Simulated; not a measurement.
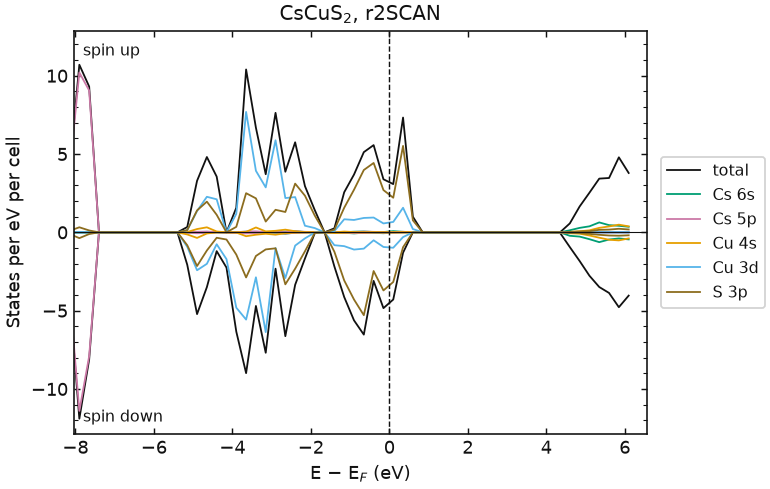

What does this figure show?

Density of states of CsCuS2, space group P1 (No. 1), 8 atoms in the cell, a cell with substituted atoms. DFT with r2SCAN, PAW plane waves, spin-polarised, 4×3×3 k mesh, 500 eV cutoff. Energies are counted from the Fermi level. The partial curves are projected on Löwdin-orthogonalised atomic shells; they sum to less than the total at higher energies, where shells without a projector contribute. Spin-down states are drawn negative.

It is a metal. The density of states at the Fermi level is about 7.8 per eV and cell (mean within 0.25 eV), or 0.98 per atom. By projected weight, the states within 0.3 eV of the Fermi level are S 3p (75 %) and Cu 3d (20 %). At the Fermi level spin up gives about 3.2 and spin down about 4.6 states per eV, a polarisation (up − down)/(up + down) of about −0.2. The two spin channels differ: the cell has a net moment of 1.4 μB, with spin down in the majority.

The structure was built from a prototype or by substitution, so it need not be a known phase. The atoms aren't at rest in this cell (largest force 2.9 eV/Å), so the relaxed material can differ. Some starting moments didn't survive the run.

Timing: the run behind this (8 atoms in its input) took 6.7 min of wall time on one thread (processor not recorded). The program was a development build.
